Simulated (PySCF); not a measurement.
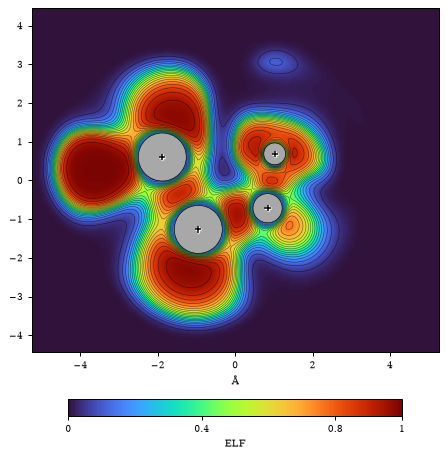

The electron localisation function on a plane through atoms (crosses mark nuclei in the plane; grey discs cover the cores).

Computed with PySCF, PBE0/pcSseg-1, SCF density, gas phase, non-relativistic.

Candidates:
A. C$_{2}$H$_{6}$OP$_{2}$ (SMILES [H]/P=P/COC)
B. C$_{6}$H$_{9}$FS (SMILES CC[C@H]1C=C(F)SC1)
C. C$_{3}$H$_{5}$N (SMILES C[C@H]1C=N1)

Question: Which candidate gave the map?

Answer: Candidate A: C$_{2}$H$_{6}$OP$_{2}$ on the plane of atoms C3, P4 and P5, which holds O, C and P. C–O (1.42 Å): the ELF peaks at about 0.85 between the atoms, as expected for a polar covalent bond. C–P (1.87 Å): the ELF peaks at about 0.95 between the atoms (a covalent bond).

Cost: 3 timed runs behind this (PBE0/pcSseg-1 NMR shielding; inputs of 9 to 17 atoms) took 5.7 to 36 s of wall time each, on one thread of Arm Neoverse V1 or Arm Neoverse V2. The hosts were shared, so the times are rough.
